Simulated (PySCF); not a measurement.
# C6H12FN: runs on many settings, part 2 of 2

PySCF 2.14.0. Atoms count from 0. The steps go on from the part before.

## 5. J couplings: PBE0/pcSseg-1

Job settings and geometry (Å):

```
{"job": {"kind": "j", "xc": "PBE0", "basis": "pcSseg-1", "scf": {"guess": "huckel"}, "grid": 1}, "charge": 0, "multiplicity": 1}
C     -3.178430    -0.029540     0.013354
C     -1.807319     0.068483     0.671032
C     -0.687645    -0.007370    -0.364452
C      0.709363     0.052318     0.213247
N      1.035295     0.244131     1.411823
C      1.804877    -0.145075    -0.799327
C      3.188341    -0.007659    -0.181843
F      4.149932    -0.206900    -1.146010
H     -3.321479     0.782377    -0.696547
H     -3.282105    -0.972601    -0.518921
H     -3.964408     0.028723     0.762230
H     -1.739913     1.014874     1.214072
H     -1.693049    -0.747052     1.390271
H     -0.782001    -0.934007    -0.937290
H     -0.793150     0.818535    -1.074207
H      0.264493     0.369180     2.062492
H      1.708250    -1.138855    -1.244960
H      1.691383     0.583616    -1.606024
H      3.343278     0.992430     0.229637
H      3.349139    -0.754930     0.598385
```

With the program's defaults for keys left out, this is: PBE0/pcSseg-1 indirect spin-spin coupling, non-relativistic, gas phase.

What it wrote:

```text
final grid: 71168 points
cycle   1  E = -378.8681269601  dE =  7.134e+00  |g| = 6.763e+00  |ddm| = 1.129e+01
cycle   2  E = -321.2034577366  dE =  5.766e+01  |g| = 1.194e+01  |ddm| = 4.334e+01
cycle   3  E = -375.7335079173  dE = -5.453e+01  |g| = 4.607e+00  |ddm| = 4.772e+01
cycle   4  E = -315.1249934953  dE =  6.061e+01  |g| = 1.101e+01  |ddm| = 3.307e+01
cycle   5  E = -386.1736887094  dE = -7.105e+01  |g| = 2.964e+00  |ddm| = 2.509e+01
cycle   6  E = -389.7962765083  dE = -3.623e+00  |g| = 8.516e-01  |ddm| = 4.026e+00
cycle   7  E = -389.9262465962  dE = -1.300e-01  |g| = 3.577e-01  |ddm| = 1.017e+00
cycle   8  E = -389.9525719561  dE = -2.633e-02  |g| = 1.059e-01  |ddm| = 2.953e-01
cycle   9  E = -389.9550537510  dE = -2.482e-03  |g| = 2.555e-02  |ddm| = 9.555e-02
cycle  10  E = -389.9551373016  dE = -8.355e-05  |g| = 1.787e-02  |ddm| = 2.966e-02
cycle  11  E = -389.9551991599  dE = -6.186e-05  |g| = 7.973e-03  |ddm| = 2.017e-02
cycle  12  E = -389.9552144958  dE = -1.534e-05  |g| = 2.597e-03  |ddm| = 1.172e-02
cycle  13  E = -389.9552159392  dE = -1.443e-06  |g| = 5.977e-04  |ddm| = 2.077e-03
cycle  14  E = -389.9552160216  dE = -8.248e-08  |g| = 1.037e-04  |ddm| = 7.189e-04
cycle  15  E = -389.9552160237  dE = -2.040e-09  |g| = 4.507e-05  |ddm| = 1.168e-04
cycle  16  E = -389.9552160241  dE = -4.411e-10  |g| = 9.790e-06  |ddm| = 4.073e-05
converged SCF energy = -389.9552160241

Indirect spin-spin couplings (Hz)
  i      j    bonds     total        FC       PSO       DSO        SD
  0 C    1 C    1     46.823    46.807    -0.159     0.175         -
  0 C    2 C    2     -0.318    -0.113    -0.220     0.015         -
  0 C    3 C    3      5.419     5.421     0.039    -0.041         -
  0 C    6 C    5      0.190     0.193     0.028    -0.031         -
  0 C    7 F    6      0.172     0.172     0.098    -0.116     0.019
  0 C    8 H    1    138.746   136.750     1.370     0.627         -
  0 C    9 H    1    138.995   137.002     1.367     0.626         -
  0 C   10 H    1    138.036   136.071     1.372     0.593         -
  0 C   11 H    2     -4.620    -4.592     0.160    -0.188         -
  0 C   12 H    2     -4.555    -4.525     0.162    -0.192         -
  0 C   13 H    3      2.172     2.180    -0.054     0.047         -
  0 C   14 H    3      1.834     1.846    -0.042     0.030         -
  1 C    2 C    1     49.542    49.848    -0.530     0.224         -
  1 C    3 C    2     -1.034    -0.896    -0.183     0.045         -
  1 C    4 N    3      0.297     0.190     0.100    -0.005     0.012
  1 C    5 C    3      1.869     1.895     0.018    -0.044         -
  1 C    6 C    4      1.109     1.111     0.030    -0.032         -
  1 C    7 F    5      0.655     0.676     0.082    -0.154     0.051
  1 C    8 H    2     -4.135    -4.149     0.192    -0.178         -
  1 C    9 H    2     -4.097    -4.110     0.192    -0.178         -
  1 C   10 H    2     -2.901    -2.884     0.174    -0.191         -
  1 C   11 H    1    142.804   140.793     1.103     0.907         -
  1 C   12 H    1    143.134   141.147     1.081     0.906         -
  1 C   13 H    2     -3.897    -3.891     0.072    -0.077         -
  1 C   14 H    2     -4.196    -4.188     0.067    -0.076         -
  1 C   15 H    4     -0.405    -0.553    -0.335     0.484         -
  2 C    3 C    1     49.830    51.157    -1.611     0.284         -
  2 C    4 N    2      2.693     2.133     0.603     0.021    -0.064
  2 C    5 C    2      7.418     7.697    -0.316     0.037         -
  2 C    6 C    3      2.140     2.144     0.034    -0.038         -
  2 C    7 F    4      1.167     0.996     0.144    -0.172     0.199
  2 C    8 H    3      1.841     1.846    -0.070     0.065         -
  2 C    9 H    3      1.770     1.775    -0.068     0.063         -
  2 C   10 H    3      9.575     9.652     0.320    -0.398         -
  2 C   11 H    2     -3.902    -3.929     0.087    -0.060         -
  2 C   12 H    2     -3.847    -3.863     0.073    -0.058         -
  2 C   13 H    1    145.367   143.306     1.074     0.987         -
  2 C   14 H    1    144.599   142.511     1.103     0.984         -
  2 C   15 H    3      7.218     7.452    -0.281     0.048         -
  2 C   16 H    3      0.867     0.856    -0.091     0.103         -
  2 C   17 H    3      0.951     0.929    -0.114     0.137         -
  2 C   18 H    4     -0.184    -0.157     0.148    -0.176         -
  2 C   19 H    4     -0.208    -0.176     0.159    -0.191         -
  3 C    4 N    1    -20.114   -26.193     7.963    -0.080    -1.804
  3 C    5 C    1     60.363    61.687    -1.612     0.288         -
  3 C    6 C    2     -0.215    -0.134    -0.144     0.063         -
  3 C    7 F    3     12.918    13.029    -0.372    -0.228     0.489
  3 C    8 H    4     -0.356    -0.331     0.107    -0.132         -
  3 C    9 H    4     -0.365    -0.342     0.103    -0.126         -
  3 C   10 H    4      1.181     1.232     0.175    -0.225         -
  3 C   11 H    3      1.108     1.273    -0.270     0.105         -
  3 C   12 H    3      1.408     1.523    -0.247     0.132         -
  3 C   13 H    2     -6.053    -5.976    -0.195     0.118         -
  3 C   14 H    2     -6.551    -6.547    -0.129     0.125         -
  3 C   15 H    2     -8.957    -5.758    -2.628    -0.571         -
  3 C   16 H    2     -7.150    -7.112    -0.137     0.098         -
  3 C   17 H    2     -6.765    -6.693    -0.165     0.093         -
  3 C   18 H    3      0.246     0.393    -0.235     0.088         -
  3 C   19 H    3      0.179     0.353    -0.258     0.084         -
  4 N    5 C    2     -6.485    -6.871     0.383     0.006    -0.003
  4 N    6 C    3     -5.239    -5.229     0.031    -0.031    -0.010
  4 N    7 F    4     -0.174    -0.234     0.049     0.089    -0.078
  4 N   13 H    3     -2.049    -2.168    -0.045     0.175    -0.012
  4 N   14 H    3     -2.364    -2.425    -0.063     0.158    -0.035
  4 N   15 H    1    -58.660   -57.170    -1.079    -0.305    -0.105
  4 N   16 H    3     -2.904    -3.118     0.063     0.149     0.001
  4 N   17 H    3     -3.034    -3.277     0.068     0.162     0.013
  5 C    6 C    1     54.429    55.063    -0.894     0.261         -
  5 C    7 F    2     22.987    25.508    -3.038    -0.008     0.525
  5 C   10 H    5      0.413     0.431     0.175    -0.193         -
  5 C   11 H    4     -0.248    -0.211     0.152    -0.189         -
  5 C   12 H    4     -0.272    -0.240     0.130    -0.162         -
  5 C   13 H    3      1.070     1.040    -0.141     0.171         -
  5 C   14 H    3      0.773     0.762    -0.101     0.112         -
  5 C   15 H    3     12.233    12.465     0.364    -0.595         -
  5 C   16 H    1    145.584   143.493     1.064     1.027         -
  5 C   17 H    1    145.681   143.596     1.060     1.026         -
  5 C   18 H    2     -1.372    -1.305    -0.003    -0.064         -
  5 C   19 H    2     -1.514    -1.455     0.002    -0.061         -
  6 C    7 F    1   -160.391  -213.771    31.225     0.725    21.430
  6 C   15 H    4      0.990     0.991     0.346    -0.347         -
  6 C   16 H    2     -6.090    -5.958    -0.123    -0.009         -
  6 C   17 H    2     -5.879    -5.747    -0.117    -0.015         -
  6 C   18 H    1    164.311   163.463    -0.232     1.079         -
  6 C   19 H    1    165.145   164.302    -0.238     1.080         -
  7 F   15 H    5     -0.234    -0.039     1.129    -1.384     0.061
  7 F   16 H    3      5.089     4.278     1.334    -0.064    -0.458
  7 F   17 H    3      4.962     4.166     1.320    -0.082    -0.442
  7 F   18 H    2     49.373    44.074     9.861    -1.177    -3.386
  7 F   19 H    2     49.425    44.274     9.719    -1.178    -3.390
  8 H    9 H    2    -13.312   -13.174     2.518    -2.657         -
  8 H   10 H    2    -13.675   -13.504     2.573    -2.744         -
  8 H   11 H    3      2.458     2.573     0.335    -0.450         -
  8 H   12 H    3     11.358    11.783     2.407    -2.832         -
  8 H   13 H    4     -0.310    -0.212     0.282    -0.381         -
  9 H   10 H    2    -13.648   -13.477     2.574    -2.745         -
  9 H   11 H    3     11.245    11.669     2.408    -2.832         -
  9 H   12 H    3      2.502     2.619     0.336    -0.454         -
  9 H   14 H    4     -0.315    -0.204     0.365    -0.477         -
 10 H   11 H    3      2.365     2.475     0.322    -0.432         -
 10 H   12 H    3      2.321     2.436     0.335    -0.451         -
 10 H   13 H    4     -0.418    -0.187     1.230    -1.462         -
 10 H   14 H    4     -0.452    -0.221     1.226    -1.457         -
 11 H   12 H    2    -12.432   -12.440     2.033    -2.025         -
 11 H   13 H    3      9.981    10.356     2.301    -2.677         -
 11 H   14 H    3      2.438     2.472     0.124    -0.158         -
 12 H   13 H    3      1.944     1.998     0.202    -0.257         -
 12 H   14 H    3      9.784    10.162     2.304    -2.682         -
 12 H   16 H    5      0.157     0.220     0.248    -0.310         -
 13 H   14 H    2    -17.285   -17.385     1.859    -1.759         -
 13 H   15 H    4     -2.030    -1.738     1.118    -1.410         -
 13 H   16 H    4      0.172    -0.108    -1.488     1.768         -
 13 H   17 H    4     -0.613    -0.634    -0.038     0.060         -
 14 H   15 H    4     -2.316    -2.062     0.909    -1.164         -
 14 H   16 H    4     -0.593    -0.539     0.376    -0.429         -
 15 H   16 H    4     -2.082    -1.678     1.592    -1.996         -
 15 H   17 H    4     -1.698    -1.287     1.609    -2.020         -
 15 H   18 H    5     -0.212    -0.037     1.026    -1.201         -
 15 H   19 H    5     -0.219    -0.048     1.044    -1.215         -
 16 H   17 H    2    -17.109   -17.231     1.850    -1.727         -
 16 H   18 H    3      9.063     9.489     2.309    -2.734         -
 16 H   19 H    3      3.055     3.075     0.133    -0.153         -
 17 H   18 H    3      2.969     2.993     0.144    -0.167         -
 17 H   19 H    3      9.218     9.642     2.308    -2.731         -
 18 H   19 H    2    -10.066    -9.971     1.877    -1.973         -
```

It took 100 s on 1 thread of Arm Neoverse N1, shared host; peak memory 1.1 GiB.

This basis has no tight s functions, so the Fermi-contact terms are rough.

Couplings of 1 Hz or more, nine at most for each number of bonds, with means over like pairs (isotopes 13C, 19F, 1H, 15N):

```
   pair  bonds  J (Hz)  Fermi contact (Hz)  dihedral (°)
 C6–H18      1   164.7               163.9             –
  C6–F7      1  -160.4              -213.8             –
 C5–H16      1   145.6               143.5             –
 C2–H13      1   145.0               142.9             –
 C1–H11      1   143.0               141.0             –
  C0–H8      1   138.6               136.6             –
  C3–C5      1    60.4                61.7             –
 N4–H15      1   -58.7               -57.2             –
  C5–C6      1    54.4                55.1             –
 F7–H18      2    49.4                44.2             –
  C5–F7      2    23.0                25.5             –
H13–H14      2   -17.3               -17.4             –
H16–H17      2   -17.1               -17.2             –
  H8–H9      2   -13.5               -13.4             –
H11–H12      2   -12.4               -12.4             –
H18–H19      2   -10.1               -10.0             –
 C3–H15      2    -9.0                -5.8             –
  C2–C5      2     7.4                 7.7             –
  C3–F7      3    12.9                13.0           180
 C5–H15      3    12.2                12.5          -180
 C2–H15      3     7.2                 7.5             0
H16–H18      3     6.1                 6.3             –
H11–H13      3     6.0                 6.2             –
  C0–C3      3     5.4                 5.4          -179
 H8–H11      3     5.4                 5.6             –
  N4–C6      3    -5.2                -5.2            -3
 F7–H16      3     5.0                 4.2            58
H13–H15      4    -2.2                -1.9             –
H15–H16      4    -1.9                -1.5             –
  C2–F7      4     1.2                 1.0             –
  C1–C6      4     1.1                 1.1             –
```

The spin-dipole term was solved for some atoms only; pairs without it lack that part.

Quadrupole couplings from the field gradients of the same density:

```
atom  isotope  eQq/h (MHz)     η
  N4      14N       -4.604  0.30
```

## 6. TDDFT and polarisability: B3LYP/3-21G

Settings changed since step 5:

```diff
@@ -1,2 +1,2 @@
-{"job": {"kind": "j", "xc": "PBE0", "basis": "pcSseg-1", "scf": {"guess": "huckel"}, "grid": 1}, "charge": 0, "multiplicity": 1}
+{"job": {"kind": "uv", "xc": "B3LYP", "basis": "3-21G", "nstates": 12, "ntriplets": 5, "tda": true, "scf": {"diis": false, "max_cycle": 66}}, "charge": 0, "multiplicity": 1}
 C     -3.178430    -0.029540     0.013354
```

Level: TDA B3LYP/3-21G, vertical, gas phase, core orbitals frozen in the response.

What it wrote:

```text
final grid: 154312 points
cycle   1  E = -388.2216001810  dE =  6.366e-01  |g| = 6.481e-01  |ddm| = 4.144e+00
cycle   2  E = -388.1347717296  dE =  8.683e-02  |g| = 9.476e-01  |ddm| = 1.714e+00
cycle   3  E = -387.8857820553  dE =  2.490e-01  |g| = 1.469e+00  |ddm| = 2.216e+00
cycle   4  E = -386.9358571230  dE =  9.499e-01  |g| = 2.437e+00  |ddm| = 5.350e+00
cycle   5  E = -384.7878663862  dE =  2.148e+00  |g| = 3.936e+00  |ddm| = 7.493e+00
cycle   6  E = -368.1524051116  dE =  1.664e+01  |g| = 7.263e+00  |ddm| = 2.212e+01
cycle   7  E = -328.8056859508  dE =  3.935e+01  |g| = 9.206e+00  |ddm| = 3.398e+01
cycle   8  E = -274.8384637100  dE =  5.397e+01  |g| = 1.016e+01  |ddm| = 4.873e+01
cycle   9  E = -216.0900091283  dE =  5.875e+01  |g| = 8.301e+00  |ddm| = 6.286e+01
cycle  10  E = -158.1987793841  dE =  5.789e+01  |g| = 1.266e+01  |ddm| = 6.494e+01
[... 46 cycles left out ...]
cycle  57  E = -66.9347364358  dE =  2.420e+00  |g| = 9.710e+00  |ddm| = 8.766e+01
cycle  58  E = -69.3545294763  dE = -2.420e+00  |g| = 9.229e+00  |ddm| = 8.766e+01
cycle  59  E = -66.9347364358  dE =  2.420e+00  |g| = 9.710e+00  |ddm| = 8.766e+01
cycle  60  E = -69.3545294763  dE = -2.420e+00  |g| = 9.229e+00  |ddm| = 8.766e+01
cycle  61  E = -66.9347364358  dE =  2.420e+00  |g| = 9.710e+00  |ddm| = 8.766e+01
cycle  62  E = -69.3545294763  dE = -2.420e+00  |g| = 9.229e+00  |ddm| = 8.766e+01
cycle  63  E = -66.9347364358  dE =  2.420e+00  |g| = 9.710e+00  |ddm| = 8.766e+01
cycle  64  E = -69.3545294763  dE = -2.420e+00  |g| = 9.229e+00  |ddm| = 8.766e+01
cycle  65  E = -66.9347364358  dE =  2.420e+00  |g| = 9.710e+00  |ddm| = 8.766e+01
cycle  66  E = -69.3545294763  dE = -2.420e+00  |g| = 9.229e+00  |ddm| = 8.766e+01
SCF not converged, last energy = -69.3545294763
```

It took 51 s on 1 thread of Arm Neoverse N1, shared host; peak memory 0.73 GiB.

**What went wrong.** The SCF swings between two densities 2.42 Eh apart: plain iteration without DIIS overshoots. Cure: turn DIIS on. Numbers printed on the way are no properties of the molecule.

## 7. Side by side: electronic excitations

Excitations and ground-state properties, with basis size and wall time:

```
                    run  lowest singlet (eV)  brightest (eV)      f  gap (eV)  α (Å³)  μ (D)  functions   time
KT3/6-31G in chloroform                 5.45            5.45  0.004      5.07   12.06   4.14         96   25 s
PBE0/def2-SVPD in water                 5.61            8.38  0.251      7.56   16.06   4.46        259  2 min
```

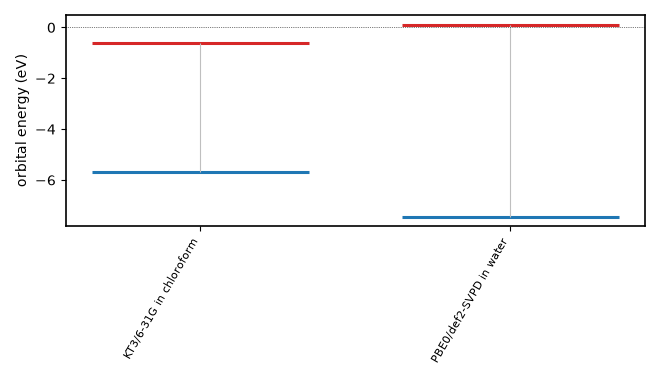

HOMO (blue) and LUMO (red) run by run.

## 8. Outcome

The summary covers parts 1 to 2.

```
                                                                 quantity                                            value
                                               lowest singlet (KT3/6-31G)                      5.45 eV (228 nm), f = 0.004
                                ¹³C shifts against TMS (LC-wPBE/pcSseg-1)          186.8, 85.2, 42.9, 42.9, 18.4, 14.8 ppm
¹H shifts against TMS (LC-wPBE/pcSseg-1, means over atoms taken as alike)          10.22, 5.13, 2.60, 1.96, 1.28, 1.09 ppm
                                ¹⁵N shifts against NH3 (LC-wPBE/pcSseg-1)                                        329.6 ppm
                              ¹⁹F shifts against CFCl3 (LC-wPBE/pcSseg-1)                                       -242.9 ppm
                            largest coupling of the table (PBE0/pcSseg-1)                         ¹J(C,H) C6–H18, 164.7 Hz
                                              range of the lowest singlet                                  5.45 to 5.61 eV
                                            property runs in this session  5, of which 1 failed and 0 gave unsound results
```

Single values in the summary come from the first run of each kind that ended normally (KT3/6-31G; LC-wPBE/pcSseg-1; PBE0/pcSseg-1), which need not be the best level. The first singlet state (HOMO→LUMO 0.99) lies at 5.45 eV and is weak. At LC-wPBE/pcSseg-1: Shielding is most anisotropic at N4 (span 625 ppm, paramagnetic term -387 ppm). Of the pairs tabulated at PBE0/pcSseg-1, C6–H18 (mean over like pairs) couples most strongly (164.7 Hz; Fermi contact 163.9 Hz). Couplings across rotatable bonds belong to this one conformer; where others are populated, the observed values are averages. The lowest singlet runs from 5.45 eV (KT3/6-31G in chloroform) to 5.61 eV (PBE0/def2-SVPD in water), while the orbital gap spans 5.07 to 7.56 eV. The lowest state need not be the same one in every run. The runs solved for a few states only, so the brightest column depends on that window. Couplings from bases without tight functions are rough.
